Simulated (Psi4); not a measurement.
## Single-point calculation, with input and output: C$_{2}$H$_{7}$NSi (charge +1) (part 1 of 2)

- system: C$_{2}$H$_{7}$NSi, charge +1, multiplicity 2
- method: MP3/6-31G*, UHF (Psi4 1.11)

The geometry is that of the parent species in another charge or spin state. The geometry comes from this level: PBE0-D4/def2-TZVP.

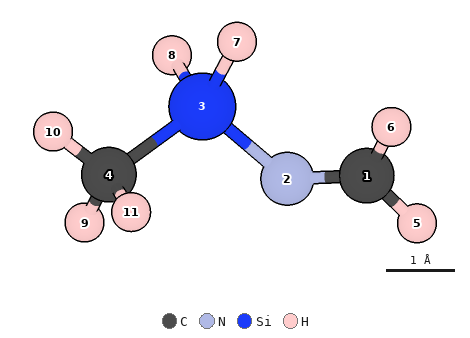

Figure 1. The structure as given in the input (ball-and-stick view, seen at a tilt; atoms are numbered from 1 in the order of the input). Bond lengths as drawn: C–H 1.09 to 1.10 Å, C–N 1.26 Å, C–Si 1.86 Å, H–Si 1.49 to 1.50 Å and N–Si 1.75 Å.

## The input (job.json)
```
{
 "schema_name": "qcschema_input",
 "schema_version": 1,
 "molecule": {
  "schema_name": "qcschema_molecule",
  "schema_version": 2,
  "symbols": ["C", "N", "Si", "C", "H", "H", "H", "H", "H", "H", "H"],
  "geometry": [-1.44223898, 3.8308528, 0.73680422, -1.41634973, 1.89274969, -0.63570387, -0.71658415, -1.13912691, 0.46751824, 2.01936134, -2.4018419, -1.34775267, -1.88537975, 5.68618591, -0.07464418, -1.03991629, 3.82404979, 2.78148788, -0.14191843, -1.09906471, 3.23785674, -3.00542043, -2.71119007, 0.04421959, 1.60532234, -2.40033012, -3.36938168, 2.44303793, -4.33881118, -0.77081929, 3.70367423, -1.25137664, -1.0308456],
  "molecular_charge": 1,
  "molecular_multiplicity": 2,
  "fix_symmetry": "c1"
 },
 "driver": "energy",
 "model": {
  "method": "mp3",
  "basis": "6-31G*"
 },
 "keywords": {
  "reference": "uhf",
  "puream": true,
  "e_convergence": 1e-09,
  "d_convergence": 1e-08,
  "scf_type": "pk",
  "num_frozen_docc": 8,
  "maxiter": 100,
  "mp_type": "conv"
 }
}
```

Run as:
```bash
psi4 --qcschema job.json -n 1 --memory 1600MB
```

## Log
```
Psi4 1.11 release

   => Loading Basis Set <=

    Name: 6-31G*
    Role: ORBITAL
    Keyword: BASIS

         ---------------------------------------------------------
                                   SCF
                              UHF Reference
                        1 Threads,   1525 MiB Core
         ---------------------------------------------------------

  ==> Geometry <==

    Molecular point group: c1
    Full point group: C1

    Geometry (in Bohr), charge = 1, multiplicity = 2:

       Center              X                  Y                   Z               Mass
    ------------   -----------------  -----------------  -----------------  -----------------
         C           -1.014181762018     3.701123992579     0.768695780039    12.000000000000
         N           -0.988292512018     1.763020882579    -0.603812309961    14.003074004430
         SI          -0.288526932018    -1.268855717421     0.499409800039    27.976926534650
         C            2.447418557982    -2.531570707421    -1.315861109961    12.000000000000
         H           -1.457322532018     5.556457102579    -0.042752619961     1.007825032230
         H           -0.611859072018     3.694320982579     2.813379440039     1.007825032230
         H            0.286138787982    -1.228793517421     3.269748300039     1.007825032230
         H           -2.577363212018    -2.840918877421     0.076111150039     1.007825032230
         H            2.033379557982    -2.530058927421    -3.337490119961     1.007825032230
         H            2.871095147982    -4.468539987421    -0.738927729961     1.007825032230
         H            4.131731447982    -1.381105447421    -0.998954039961     1.007825032230

  Running in c1 symmetry.

  Rotational constants: A =      0.49466  B =      0.11233  C =      0.10211 [cm^-1]
  Rotational constants: A =  14829.52235  B =   3367.57680  C =   3061.32460 [MHz]
  Nuclear repulsion =  159.522872084711423

  Charge       = 1
  Multiplicity = 2
  Electrons    = 39
  Nalpha       = 20
  Nbeta        = 19

  ==> Algorithm <==

  SCF Algorithm Type is PK.
  DIIS enabled.
  MOM disabled.
  Fractional occupation disabled.
  Guess Type is SAD.
  Energy threshold   = 1.00e-09
  Density threshold  = 1.00e-08
  Integral threshold = 1.00e-12

  ==> Primary Basis <==

  Basis Set: 6-31G*
    Blend: 6-31G*
    Number of shells: 40
    Number of basis functions: 74
    Number of Cartesian functions: 78
    Spherical Harmonics?: true
    Max angular momentum: 2

  ==> Integral Setup <==

  Using in-core PK algorithm.
   Calculation information:
      Number of atoms:                  11
      Number of AO shells:              40
      Number of primitives:            100
      Number of atomic orbitals:        78
      Number of basis functions:        74

      Integral cutoff                 1.00e-12
      Number of threads:                 1

  Performing in-core PK
  Using 7703400 doubles for integral storage.
  We computed 307882 shell quartets total.
  Whereas there are 336610 unique shell quartets.

  ==> DiskJK: Disk-Based J/K Matrices <==

    J tasked:                  Yes
    K tasked:                  Yes
    wK tasked:                  No
    Memory [MiB]:             1144
    Schwarz Cutoff:          1E-12

  Minimum eigenvalue in the overlap matrix is 8.2129275125E-03.
  Reciprocal condition number of the overlap matrix is 1.7282485623E-03.
    Using symmetric orthogonalization.

  ==> Pre-Iterations <==

  SCF Guess: Superposition of Atomic Densities via on-the-fly atomic UHF (no occupation information).

   -------------------------
    Irrep   Nso     Nmo
   -------------------------
     A         74      74
   -------------------------
    Total      74      74
   -------------------------

  ==> Iterations <==

                        Total Energy        Delta E     RMS |[F,P]|

   @UHF iter SAD:  -422.16113322041991   -4.22161e+02   0.00000e+00
   @UHF iter   1:  -422.73968561676156   -5.78552e-01   5.10311e-03 DIIS/ADIIS
   @UHF iter   2:  -422.83784900632901   -9.81634e-02   2.72809e-03 DIIS/ADIIS
   @UHF iter   3:  -422.86216640057893   -2.43174e-02   9.34580e-04 DIIS/ADIIS
   @UHF iter   4:  -422.86947966166395   -7.31326e-03   4.67579e-04 DIIS/ADIIS
   @UHF iter   5:  -422.87160878679657   -2.12913e-03   2.59121e-04 DIIS/ADIIS
   @UHF iter   6:  -422.87267159873119   -1.06281e-03   1.49494e-04 DIIS/ADIIS
   @UHF iter   7:  -422.87319190193023   -5.20303e-04   1.14919e-04 DIIS/ADIIS
   @UHF iter   8:  -422.87361706593845   -4.25164e-04   8.97365e-05 DIIS
   @UHF iter   9:  -422.87400993668473   -3.92871e-04   5.49987e-05 DIIS
   @UHF iter  10:  -422.87413821542373   -1.28279e-04   2.27941e-05 DIIS
   @UHF iter  11:  -422.87415370354705   -1.54881e-05   7.77586e-06 DIIS
   @UHF iter  12:  -422.87415482206291   -1.11852e-06   3.31168e-06 DIIS
   @UHF iter  13:  -422.87415498911088   -1.67048e-07   1.68371e-06 DIIS
   @UHF iter  14:  -422.87415502812149   -3.90106e-08   5.72474e-07 DIIS
   @UHF iter  15:  -422.87415503266919   -4.54770e-09   2.49391e-07 DIIS
   @UHF iter  16:  -422.87415503368277   -1.01358e-09   1.31242e-07 DIIS
   @UHF iter  17:  -422.87415503403889   -3.56124e-10   7.10475e-08 DIIS
   @UHF iter  18:  -422.87415503416599   -1.27102e-10   4.72000e-08 DIIS
   @UHF iter  19:  -422.87415503423347   -6.74731e-11   2.20687e-08 DIIS
   @UHF iter  20:  -422.87415503425080   -1.73372e-11   6.48026e-09 DIIS
  Energy and wave function converged.

  ==> Post-Iterations <==

   @Spin Contamination Metric:   1.089543128E-01
   @S^2 Expected:                7.500000000E-01
   @S^2 Observed:                8.589543128E-01
   @S   Expected:                5.000000000E-01
   @S   Observed:                5.000000000E-01

    Orbital Energies [Eh]
    ---------------------

    Alpha Occupied:

       1A    -68.978905     2A    -15.931625     3A    -11.571909
       4A    -11.365959     5A     -6.341073     6A     -4.448805
       7A     -4.445138     8A     -4.444595     9A     -1.569786
      10A     -1.146892    11A     -1.102704    12A     -1.009858
      13A     -0.949321    14A     -0.838227    15A     -0.825733
      16A     -0.760065    17A     -0.724629    18A     -0.708806
      19A     -0.654982    20A     -0.626644

    Alpha Virtual:

      21A     -0.120505    22A     -0.026030    23A      0.006581
      24A      0.037976    25A      0.062431    26A      0.094023
      27A      0.102468    28A      0.130087    29A      0.139795
      30A      0.155335    31A      0.198396    32A      0.227235
      33A      0.283523    34A      0.308201    35A      0.341465
      36A      0.468404    37A      0.508977    38A      0.563301
      39A      0.571224    40A      0.614895    41A      0.631546
      42A      0.708864    43A      0.764451    44A      0.773802
      45A      0.785664    46A      0.803935    47A      0.830500
      48A      0.851176    49A      0.914090    50A      0.921088
      51A      1.008651    52A      1.013387    53A      1.015723
      54A      1.091176    55A      1.119316    56A      1.194466
      57A      1.248165    58A      1.319834    59A      1.336531
      60A      1.464043    61A      1.543961    62A      1.754805
      63A      1.843704    64A      1.870497    65A      1.941924
      66A      2.020079    67A      2.223387    68A      2.331081
      69A      2.382793    70A      2.439868    71A      2.445711
      72A      2.485694    73A      2.753265    74A      2.823117

    Beta Occupied:

       1A    -68.978967     2A    -15.888619     3A    -11.582385
       4A    -11.365820     5A     -6.341149     6A     -4.447666
       7A     -4.445812     8A     -4.444823     9A     -1.479296
      10A     -1.128241    11A     -1.085082    12A     -0.960261
      13A     -0.873201    14A     -0.802421    15A     -0.762137
      16A     -0.722482    17A     -0.707817    18A     -0.648203
      19A     -0.624678

    Beta Virtual:

      20A     -0.219331    21A     -0.129076    22A     -0.019386
      23A      0.011815    24A      0.043207    25A      0.069247
      26A      0.100158    27A      0.115445    28A      0.135745
      29A      0.143367    30A      0.162422    31A      0.205280
      32A      0.229193    33A      0.286386    34A      0.314800
      35A      0.364551    36A      0.483778    37A      0.503439
      38A      0.554938    39A      0.607061    40A      0.620674
      41A      0.632903    42A      0.716849    43A      0.771781
      44A      0.785273    45A      0.788443    46A      0.850983
      47A      0.877023    48A      0.884757    49A      0.923706
      50A      0.932203    51A      1.012144    52A      1.020035
      53A      1.032352    54A      1.099947    55A      1.133931
      56A      1.205511    57A      1.258576    58A      1.322221
      59A      1.366346    60A      1.486051    61A      1.540660
      62A      1.817333    63A      1.859243    64A      1.871052
      65A      1.992418    66A      2.030383    67A      2.252366
      68A      2.340875    69A      2.398801    70A      2.441114
      71A      2.446093    72A      2.498854    73A      2.792151
      74A      2.846856

    Final Occupation by Irrep:
              A
    DOCC [    19 ]
    SOCC [     1 ]
    NA   [    20 ]
    NB   [    19 ]

  @UHF Final Energy:  -422.87415503425080

   => Energetics <=

    Nuclear Repulsion Energy =            159.5228720847114232
    One-Electron Energy =                -889.0593398200034017
    Two-Electron Energy =                 306.6623127010412304
    Total Energy =                       -422.8741550342508049

  UHF NO Occupations:
  HONO-2 :   18  A 1.9967257
  HONO-1 :   19  A 1.9513372
  HONO-0 :   20  A 1.0000000
  LUNO+0 :   21  A 0.0486628
  LUNO+1 :   22  A 0.0032743
  LUNO+2 :   23  A 0.0017118
  LUNO+3 :   24  A 0.0007904

Computation Completed

Properties will be evaluated at   0.000000,   0.000000,   0.000000 [a0]

Properties computed using the SCF density matrix

 Multipole Moments:

 ------------------------------------------------------------------------------------
     Multipole            Electronic (a.u.)      Nuclear  (a.u.)        Total (a.u.)
 ------------------------------------------------------------------------------------
```

Time and hardware: the Psi4 run behind this (11 atoms in its input) took 5.7 s of wall time on one thread of AMD EPYC 9R45 (Zen 5). The host was shared, so the time is rough.
